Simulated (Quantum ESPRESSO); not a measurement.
## CdH2 (invented, CdI2 type): deformation potentials from strained cells

What does a small strain do to the gap and valleys of CdH2 (invented, CdI2 type)? The cell was relaxed beforehand at this level; its volume lies 16.4 % under that of the starting entry.

Program: Quantum ESPRESSO 7.5. Level of theory: DFT PBE, scalar-relativistic, plane waves, SG15 norm-conserving pseudopotentials. Results are calculated unless marked as measured.

## 1. Set-up

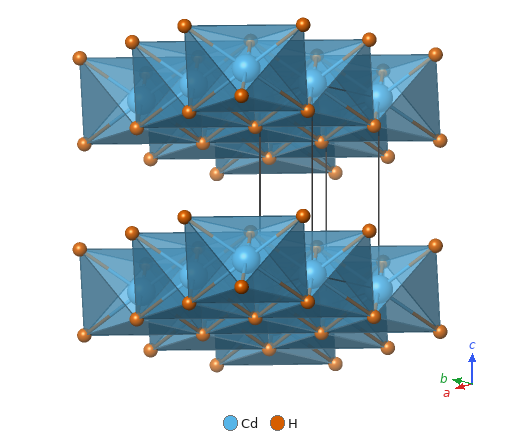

The cell as given, from a free direction (cadmium blue, hydrogen orange). 2×2×1 cells are drawn. Some periodic images of atoms are drawn too.

Coordinates:

```cif
data_structure
_symmetry_space_group_name_H-M 'P-3m1'
_symmetry_Int_Tables_number 164
_cell_length_a 3.1697
_cell_length_b 3.1697
_cell_length_c 5.1563
_cell_angle_alpha 90.000
_cell_angle_beta 90.000
_cell_angle_gamma 120.000
_cell_volume 44.86
loop_
_atom_site_label
_atom_site_type_symbol
_atom_site_symmetry_multiplicity
_atom_site_Wyckoff_symbol
_atom_site_fract_x
_atom_site_fract_y
_atom_site_fract_z
_atom_site_occupancy
Cd1 Cd 1 a 0.00000 0.00000 0.00000 1
H1 H 2 d 0.33333 0.66667 0.19768 1
```

## 2. Ground state

The self-consistent density of the unstrained cell, on which its band runs build.

The input, scf.in:

```
 &control
    calculation='scf',
    prefix='x',
    outdir='./tmp',
    pseudo_dir='./pseudo',
    tprnfor=.true.,
    tstress=.true.,
 /
 &system
    ibrav=0,
    nat=3,
    ntyp=2,
    ecutwfc=60.0,
    occupations='fixed',
    nbnd=13,
 /
 &electrons
    conv_thr=1.0d-12,
    mixing_beta=0.7,
    electron_maxstep=100,
 /
ATOMIC_SPECIES
 Cd    112.4140  Cd.upf
 H       1.0080  H.upf
CELL_PARAMETERS angstrom
     3.169670941    0.000000000    0.000000000
    -1.584835470    2.745015557    0.000000000
     0.000000000    0.000000000    5.156278578
ATOMIC_POSITIONS crystal
 Cd     0.000000000   0.000000000   0.000000000
 H      0.333333333   0.666666667   0.197676118
 H      0.666666667   0.333333333   0.802323882
K_POINTS automatic
 9 9 4 0 0 0
```

On the command line:

```bash
OMP_NUM_THREADS=1 mpirun -n 4 pw.x -nk 4 -in scf.in > scf.out
```

Log:

```text
Program PWSCF v.7.5

     This program is part of the open-source Quantum ESPRESSO suite
     for quantum simulation of materials; please cite
         "P. Giannozzi et al., J. Phys.:Condens. Matter 21 395502 (2009);
         "P. Giannozzi et al., J. Phys.:Condens. Matter 29 465901 (2017);
         "P. Giannozzi et al., J. Chem. Phys. 152 154105 (2020);
     in publications or presentations arising from this work. More details at

     Message from routine setup:
[...]
Total force =     0.000012     Total SCF correction =     0.000000

     Computing stress (Cartesian axis) and pressure

          total   stress  (Ry/bohr**3)                   (kbar)     P=       -0.72
  -0.00000444   0.00000000  -0.00000000           -0.65        0.00       -0.00
   0.00000000  -0.00000444  -0.00000000            0.00       -0.65       -0.00
   0.00000000   0.00000000  -0.00000591            0.00        0.00       -0.87

     Writing all to output data dir ./tmp/x.save/ :
     XML data file, charge density, pseudopotentials, collected wavefunctions

   JOB DONE.
[key lines of the parts left out:]
!    total energy              =    -313.11498661 Ry
convergence has been achieved in  10 iterations
```

The job ended after 6.6 s (4 MPI ranks of Arm Neoverse V1, shared host; peak memory 0.09 GiB).

A gap read on the k-mesh alone can miss the band edges.

This step gave:

* free energy: -4260.1464 eV
* energy per atom: -1420.0488 eV
* volume per atom: 14.95 Å³
* pressure: -0.07233 GPa
* gap on the ground-state mesh: 1.635 eV

At this level the gap is 1.63 eV on the k-mesh of the self-consistent run, which can miss the band edges.

## 3. Curvature at the band edges

Central differences along 13 directions give the curvature at each extremum. Two step lengths are used, which the caption names.

The input, bands.in:

```
 &control
  verbosity = 'high'
    calculation='bands',
    prefix='x',
    outdir='./tmp',
    pseudo_dir='./pseudo',
 /
 &system
  nbnd = 20
    ibrav=0,
    nat=3,
    ntyp=2,
    ecutwfc=60.0,
    occupations='fixed',
 /
 &electrons
  diago_full_acc = .true.
  diago_thr_init = 1.0d-9
    conv_thr=1.0d-12,
    mixing_beta=0.7,
    electron_maxstep=100,
 /
ATOMIC_SPECIES
 Cd    112.4140  Cd.upf
 H       1.0080  H.upf
CELL_PARAMETERS angstrom
     3.169670941    0.000000000    0.000000000
    -1.584835470    2.745015557    0.000000000
     0.000000000    0.000000000    5.156278578
ATOMIC_POSITIONS crystal
 Cd     0.000000000   0.000000000   0.000000000
 H      0.333333333   0.666666667   0.197676118
 H      0.666666667   0.333333333   0.802323882
K_POINTS crystal
 106
   0.333333333  0.333333333  0.000000000 1
   0.353512085  0.323243957  0.000000000 1
   0.333333333  0.350808645  0.000000000 1
   0.333333333  0.333333333  0.032825889 1
   0.347601866  0.338555979  0.000000000 1
   0.347601866  0.313842156  0.000000000 1
   0.347601866  0.326199067  0.023211409 1
   0.347601866  0.326199067 -0.023211409 1
      [... 98 more points cut here ...]
```

On the command line:

```bash
OMP_NUM_THREADS=1 mpirun -n 4 pw.x -nk 4 -in bands.in > bands.out
```

Log:

```text
[banner, memory and clock lines left out]
Program PWSCF v.7.5

     Atomic positions and unit cell read from directory:
     ./tmp/x.save/

     Message from routine setup:
     using ibrav=0 with symmetry is DISCOURAGED, use correct ibrav instead

     G-vector sticks info

     bravais-lattice index     =            0
     lattice parameter (alat)  =       5.9898  a.u.
     unit-cell volume          =     302.7554 (a.u.)^3
     number of atoms/cell      =            3
     number of atomic types    =            2
     number of electrons       =        22.00
[...]
16.1314  17.3638  25.5569  25.9561

          k = 0.3333 0.5975 0.0000 (  2394 PWs)   bands (ev):

[...]
16.1054  17.3704  25.5186  25.9918

          k = 0.3333 0.5774 0.0202 (  2394 PWs)   bands (ev):

[...]
15.9523  17.3549  25.7908  25.7908

     [... levels at further points cut ...]
          k = 0.2596 0.3859-0.0233 (  2373 PWs)   bands (ev):

   -96.3775 -57.4350 -57.4252 -57.4125  -2.9862  -2.4721  -2.4156  -2.1759
    -1.9097   1.2575   5.2599   8.6947  10.6959  12.4581  14.0020  15.3997
    18.4008  19.6290  22.3384  24.9822

     XML data file, pseudopotentials, collected wavefunctions
```

Elapsed: 11 s, on 4 MPI ranks; peak memory 0.09 GiB.

This step gave:

```
gap                             : 1.601 eV
least direct gap at the extrema : 2.835 eV
```

Principal masses from central differences at 0.008 and 0.03 1/Å; none where several bands meet, where no mass tensor could be fitted or where the gap at the point is too small for a parabola; 0.04 and 0.08 1/Å away from Γ, extrapolated to zero step, since the plane-wave count jumps with k. Band extrema:

```
      band     point      k1      k2  k3  valleys in the zone  degeneracy  E - E_VBM (eV)  direct gap there (eV)  m1 (m_e)  m2 (m_e)  m3 (m_e)  DOS mass of one valley (m_e)  conductivity mass (m_e)  non-parabolicity (1/eV)
conduction         K  0.3333  0.3333   0                    2           1           1.601                  2.835     0.224     0.224      2.37                         0.493                    0.321                        -
   valence  Γ-K 0.71  0.2363  0.2363   0                    6           1               0                   3.29     0.353     0.651      2.18                         0.794                    0.621                        -
```

The refined gap is 1.601 eV, 33 meV under the value on the ground-state mesh, which misses an extremum.

## 4. Ground state of the strained cell: uniform, +1 %

Uniform scaling of the cell gives the volume potentials and the stiffness against it.

The cell differs from the one that the last finished run ended in (a 3.170 → 3.201 Å, b 3.170 → 3.201 Å, c 5.156 → 5.208 Å).

The input, relax.in:

```
 &control
    calculation='relax',
    prefix='x',
    outdir='./tmp',
    pseudo_dir='./pseudo',
    tprnfor=.true.,
    tstress=.true.,
    forc_conv_thr=1.5d-04,
    etot_conv_thr=1.0d-06,
    nstep=40,
 /
 &system
    ibrav=0,
    nat=3,
    ntyp=2,
    ecutwfc=60.0,
    occupations='fixed',
    nbnd=13,
 /
 &electrons
    conv_thr=1.0d-10,
    mixing_beta=0.7,
    electron_maxstep=100,
 /
 &ions
 /
ATOMIC_SPECIES
 Cd    112.4140  Cd.upf
 H       1.0080  H.upf
CELL_PARAMETERS angstrom
     3.201367651    0.000000000    0.000000000
    -1.600683825    2.772465712    0.000000000
     0.000000000    0.000000000    5.207841364
ATOMIC_POSITIONS crystal
 Cd     0.000000000   0.000000000   0.000000000
 H      0.333333333   0.666666667   0.197676118
 H      0.666666667   0.333333333   0.802323882
K_POINTS automatic
 9 9 4 0 0 0
```

On the command line:

```bash
OMP_NUM_THREADS=1 mpirun -n 4 pw.x -nk 4 -in relax.in > relax.out
```

Log:

```text
[banner, memory and clock lines left out]
Program PWSCF v.7.5

     Message from routine setup:
     using ibrav=0 with symmetry is DISCOURAGED, use correct ibrav instead

     G-vector sticks info

     bravais-lattice index     =            0
     lattice parameter (alat)  =       6.0497  a.u.
     unit-cell volume          =     311.9292 (a.u.)^3
     number of atoms/cell      =            3
     number of atomic types    =            2
     number of electrons       =        22.00
[...]
bfgs converged in   8 scf cycles and   7 bfgs steps
     (criteria: energy <  1.0E-06 Ry, force <  1.5E-04 Ry/Bohr)

     End of BFGS Geometry Optimization

     Final energy             =    -313.1148125350 Ry

     File ./tmp/x.bfgs deleted, as requested
Begin final coordinates

ATOMIC_POSITIONS (crystal)
[...]
H                0.3333333330        0.6666666670        0.1925343950
H                0.6666666670        0.3333333330        0.8074656050
End final coordinates

     XML data file, charge density, pseudopotentials, collected wavefunctions
[key lines of the parts left out:]
!    total energy              =    -313.11481254 Ry
convergence has been achieved in   2 iterations
```

Wall time 25 s (4 MPI ranks); peak memory 0.14 GiB; 98 s of CPU time.

Relaxation path:

```
step  energy less that of the first step (eV)  largest force (eV/Å)
   1                                   0.0000                0.0887
   2                                  -0.0003                0.0827
   3                                  -0.0006                0.0761
   4                                  -0.0011                0.0661
   5                                  -0.0016                0.0512
   6                                  -0.0021                0.0287
   7                                  -0.0024                0.0001
   8                                  -0.0024                0.0001
```

The atoms that moved most (Å):

```
atom     dx     dy      dz  length
  H2  0.000  0.000  -0.027   0.027
  H3  0.000  0.000   0.027   0.027
```

The relaxed structure:

```
Cd H
1.0
     3.20137    0.00000    0.00000
    -1.60068    2.77247    0.00000
     0.00000    0.00000    5.20784
Cd H
1 2
Direct
  0.00000 0.00000 0.00000
  0.33333 0.66667 0.19253
  0.66667 0.33333 0.80747
```

The relaxation ends 0.8 meV an atom lower, with a largest force of 1.3e-4 eV/Å.

## 5. Strained cell: uniform, +1 %

The levels at the band extrema in this cell.

The input, bands.in:

```
 &control
  verbosity = 'high'
    calculation='bands',
    prefix='x',
    outdir='./tmp',
    pseudo_dir='./pseudo',
 /
 &system
  nbnd = 17
    ibrav=0,
    nat=3,
    ntyp=2,
    ecutwfc=60.0,
    occupations='fixed',
 /
 &electrons
  diago_full_acc = .true.
  diago_thr_init = 1.0d-9
    conv_thr=1.0d-10,
    mixing_beta=0.7,
    electron_maxstep=100,
 /
 ATOMIC_SPECIES
 Cd    112.4140  Cd.upf
 H       1.0080  H.upf
CELL_PARAMETERS angstrom
     3.201367651    0.000000000    0.000000000
    -1.600683825    2.772465712    0.000000000
     0.000000000    0.000000000    5.207841364
ATOMIC_POSITIONS crystal
 Cd     0.000000000   0.000000000   0.000000000
 H      0.333333333   0.666666667   0.192534395
 H      0.666666667   0.333333333   0.807465605
K_POINTS crystal
 4
   0.333333333  0.333333333  0.000000000 1
  -0.472561171  0.236280585  0.000000000 1
  -0.236280585 -0.236280585  0.000000000 1
  -0.236280585  0.472561171  0.000000000 1
```

On the command line:

```bash
OMP_NUM_THREADS=1 mpirun -n 4 pw.x -nk 4 -in bands.in > bands.out
```

Log:

```text
[banner, memory and clock lines left out]
Program PWSCF v.7.5

     Atomic positions and unit cell read from directory:
     ./tmp/x.save/

     Message from routine setup:
     using ibrav=0 with symmetry is DISCOURAGED, use correct ibrav instead

     G-vector sticks info

     bravais-lattice index     =            0
     lattice parameter (alat)  =       6.0497  a.u.
     unit-cell volume          =     311.9292 (a.u.)^3
     number of atoms/cell      =            3
     number of atomic types    =            2
     number of electrons       =        22.00
[...]
-2.3168   3.7139   3.7139   6.4835  11.7120  11.7120  12.1739  15.5433
    15.5433

          k =-0.4726-0.0000 0.0000 (  2435 PWs)   bands (ev):

   -96.6815 -57.7336 -57.7255 -57.7173  -3.2252  -2.7528  -2.7134  -2.4841
[...]
18.0572

          k =-0.2363-0.4092 0.0000 (  2435 PWs)   bands (ev):

[...]
18.0572

          k =-0.2363 0.4092 0.0000 (  2435 PWs)   bands (ev):

   -96.6815 -57.7336 -57.7255 -57.7173  -3.2252  -2.7528  -2.7134  -2.4841
    -2.2235   1.0819   4.9497   8.1486  10.2772  12.2233  13.6019  14.7135
    18.0572

     XML data file, pseudopotentials, collected wavefunctions
```

Elapsed: 1 s, on 4 MPI ranks; peak memory 0.14 GiB.

From the highest filled level of the list; bands 1 to 11 are filled. Levels at the listed points:

```
     k1       k2  k3  band 9 (eV)  band 10 (eV)  band 11 (eV)  band 12 (eV)  band 13 (eV)  band 14 (eV)
 0.3333   0.3333   0       -7.266        -1.236        -1.236         1.534         6.762         6.762
-0.4726   0.2363   0       -7.173        -3.868             0         3.199         5.327         7.274
-0.2363  -0.2363   0       -7.173        -3.868             0         3.199         5.327         7.274
-0.2363   0.4726   0       -7.173        -3.868             0         3.199         5.327         7.274
```

## 6. Ground state of the strained cell: uniform, -1 %

The opposite sign, so that central differences cancel the even orders.

The cell differs from the one that the last finished run ended in (a 3.201 → 3.138 Å, b 3.201 → 3.138 Å, c 5.208 → 5.105 Å).

relax.in: that of step 4 with these lines changed.

```diff
@@ -30,5 +30,5 @@
 CELL_PARAMETERS angstrom
-     3.201367651    0.000000000    0.000000000
-    -1.600683825    2.772465712    0.000000000
-     0.000000000    0.000000000    5.207841364
+     3.137974232    0.000000000    0.000000000
+    -1.568987116    2.717565401    0.000000000
+     0.000000000    0.000000000    5.104715792
 ATOMIC_POSITIONS crystal
```

On the command line:

```bash
OMP_NUM_THREADS=1 mpirun -n 4 pw.x -nk 4 -in relax.in > relax.out
```

Log:

```text
[banner, memory and clock lines left out]
Program PWSCF v.7.5

     Message from routine setup:
     using ibrav=0 with symmetry is DISCOURAGED, use correct ibrav instead

     G-vector sticks info

     bravais-lattice index     =            0
     lattice parameter (alat)  =       5.9299  a.u.
     unit-cell volume          =     293.7633 (a.u.)^3
     number of atoms/cell      =            3
     number of atomic types    =            2
     number of electrons       =        22.00
[...]
bfgs converged in   8 scf cycles and   7 bfgs steps
     (criteria: energy <  1.0E-06 Ry, force <  1.5E-04 Ry/Bohr)

     End of BFGS Geometry Optimization

     Final energy             =    -313.1146994311 Ry

     File ./tmp/x.bfgs deleted, as requested
Begin final coordinates

ATOMIC_POSITIONS (crystal)
[...]
H                0.3333333330        0.6666666670        0.2029457445
H                0.6666666670        0.3333333330        0.7970542555
End final coordinates

     XML data file, charge density, pseudopotentials, collected wavefunctions
[key lines of the parts left out:]
!    total energy              =    -313.11469943 Ry
convergence has been achieved in   2 iterations
```

It took 23 s on 4 MPI ranks; peak memory 0.14 GiB.

Step by step:

```
step  energy less that of the first step (eV)  largest force (eV/Å)
   1                                   0.0000                0.0959
   2                                  -0.0004                0.0888
   3                                  -0.0007                0.0810
   4                                  -0.0012                0.0694
   5                                  -0.0018                0.0519
   6                                  -0.0024                0.0259
   7                                  -0.0026                0.0001
   8                                  -0.0026                0.0001
```

The atoms that moved most (Å):

```
atom     dx     dy      dz  length
  H2  0.000  0.000   0.027   0.027
  H3  0.000  0.000  -0.027   0.027
```

Final coordinates:

```
CELL_PARAMETERS angstrom
3.13797 0.00000 0.00000
-1.56899 2.71757 0.00000
0.00000 0.00000 5.10472
ATOMIC_POSITIONS crystal
Cd 0.00000 0.00000 0.00000
H 0.33333 0.66667 0.20295
H 0.66667 0.33333 0.79705
```

The relaxation ends 0.9 meV an atom lower, with a largest force of 1.2e-4 eV/Å.

## 7. Strained cell: uniform, -1 %

bands.in: that of step 5 with these lines changed.

```diff
@@ -26,9 +26,9 @@
 CELL_PARAMETERS angstrom
-     3.201367651    0.000000000    0.000000000
-    -1.600683825    2.772465712    0.000000000
-     0.000000000    0.000000000    5.207841364
+     3.137974232    0.000000000    0.000000000
+    -1.568987116    2.717565401    0.000000000
+     0.000000000    0.000000000    5.104715792
 ATOMIC_POSITIONS crystal
  Cd     0.000000000   0.000000000   0.000000000
- H      0.333333333   0.666666667   0.192534395
- H      0.666666667   0.333333333   0.807465605
+ H      0.333333333   0.666666667   0.202945744
+ H      0.666666667   0.333333333   0.797054256
 K_POINTS crystal
```

On the command line:

```bash
OMP_NUM_THREADS=1 mpirun -n 4 pw.x -nk 4 -in bands.in > bands.out
```

Log:

```text
[banner, memory and clock lines left out]
Program PWSCF v.7.5

     Atomic positions and unit cell read from directory:
     ./tmp/x.save/

     Message from routine setup:
     using ibrav=0 with symmetry is DISCOURAGED, use correct ibrav instead

     G-vector sticks info

     bravais-lattice index     =            0
     lattice parameter (alat)  =       5.9299  a.u.
     unit-cell volume          =     293.7633 (a.u.)^3
     number of atoms/cell      =            3
     number of atomic types    =            2
     number of electrons       =        22.00
[...]
-1.6875   4.4173   4.4173   7.3174  12.3915  12.3915  13.0327  16.3154
    16.3154

          k =-0.4726-0.0000 0.0000 (  2317 PWs)   bands (ev):

   -96.0627 -57.1260 -57.1153 -57.0967  -2.6936  -2.1739  -2.1524  -1.8811
[...]
18.9333

          k =-0.2363-0.4092 0.0000 (  2317 PWs)   bands (ev):

[...]
18.9333

          k =-0.2363 0.4092 0.0000 (  2317 PWs)   bands (ev):

   -96.0627 -57.1260 -57.1153 -57.0967  -2.6936  -2.1739  -2.1524  -1.8811
    -1.5912   1.6715   5.6477   9.0289  11.0536  12.7702  14.4552  15.6430
    18.9333

     XML data file, pseudopotentials, collected wavefunctions
```

The job ended after 0.98 s (4 MPI ranks; peak memory 0.14 GiB).

From the highest filled level of the list; bands 1 to 11 are filled. Levels at the listed points:

```
     k1       k2  k3  band 9 (eV)  band 10 (eV)  band 11 (eV)  band 12 (eV)  band 13 (eV)  band 14 (eV)
 0.3333   0.3333   0       -7.335         -1.23         -1.23          1.67         6.744         6.744
-0.4726   0.2363   0       -7.239        -3.976             0         3.381         5.406         7.122
-0.2363  -0.2363   0       -7.239        -3.976             0         3.381         5.406         7.122
-0.2363   0.4726   0       -7.239        -3.976             0         3.381         5.406         7.122
```

[end of part 1 of 3]

[Launcher and loader lines and one remark on files are left out of these logs.]

[Logs are printed without paths, hosts, clocks, repeated set-up lines and the standing remarks that a program may print on its own settings, such as how far it seeks lower states.]

[Hosts, paths, dates, database ids (printed as entryN), source tags and the programs' standing remarks are cut or masked in the printed files.]
